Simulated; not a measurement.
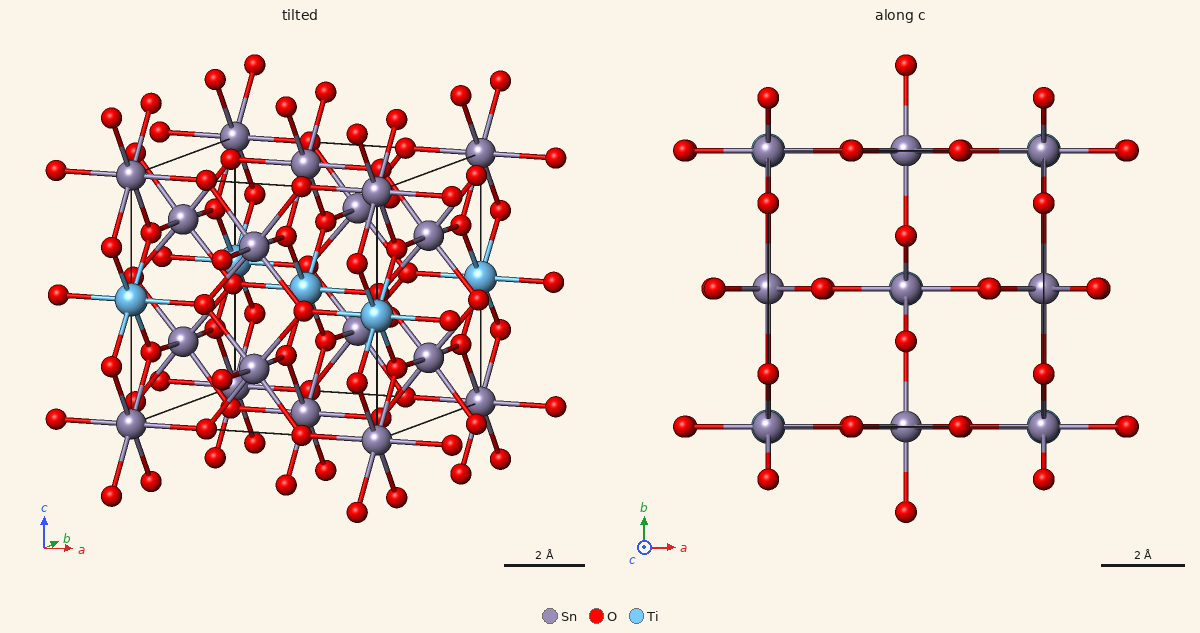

View slightly off an axis and along the c axis, drawn as a ball-and-stick model. One conventional unit cell is framed, with atoms on its boundary repeated. Some neighbours outside the box are added.

TiSn₃O₈, space group Cmmm (No. 65), a = 6.664 Å, b = 6.677 Å, c = 6.296 Å, α = 90.00°, β = 90.00°, γ = 90.00°. It goes back to a structure type filled with these elements by a generator (whether the compound takes this form wasn't checked). Earlier steps of the study may have refined or changed the cell and positions. It was the input of a calculation with the program.

This one geometry was computed with an electronic-structure code (DFT, plane waves, PAW) at five levels of theory: r2SCAN, PBE, HSE06, PBE with spin-orbit coupling and PBE0. It was relaxed beforehand with r2SCAN.

Question: Which level gives the highest pressure at this volume, and what does that say about its equilibrium volume?

Answer: Highest: PBE (7.2 GPa) and PBE with spin-orbit coupling (7.2 GPa), which points to the largest equilibrium volume. Lowest, with the smallest volume: HSE06 (-1.8 GPa) and PBE0 (-1.9 GPa). Levels within 0.5 GPa of each other can't be told apart.

Question: How does the band gap change with the level of theory?

Answer: PBE: a gap of 1.91 eV, indirect; PBE with spin-orbit coupling: a gap of 1.91 eV, indirect; r2SCAN: a gap of 2.40 eV, indirect; HSE06: a gap of 3.71 eV, indirect; PBE0: a gap of 4.48 eV, indirect.

Question: Collect the results in a table.

Answer:
| level | cutoff (eV) | k-mesh of the run's cell | gap (eV) | pressure (GPa) |
| --- | --- | --- | --- | --- |
| r2SCAN | 500 | 6×6×4 | 2.40 | 0.0 |
| PBE | 420 | 6×6×4 | 1.91 | 7.2 |
| HSE06 | 420 | 4×4×2 | 3.71 | -1.8 |
| PBE with spin-orbit coupling | 420 | 6×6×4 | 1.91 | 7.2 |
| PBE0 | 420 | 4×4×2 | 4.48 | -1.9 |

Gaps are taken on the k-mesh, the band path or extra points of each run.

Time and hardware: 5 timed runs behind this (inputs of 12 atoms) took 13 to 54 s of wall time each (median 21 s), on one NVIDIA H100 GPU, with 2 threads of AMD EPYC 7R13 (Zen 3). Of these: r2SCAN single point, 13 s; PBE band structure, 16 s; PBE0 single point, 36 s; HSE06 single point, 54 s. The times give a sense of scale, and aren't a controlled comparison. The hosts were shared, so the times are rough. The program was a development build.
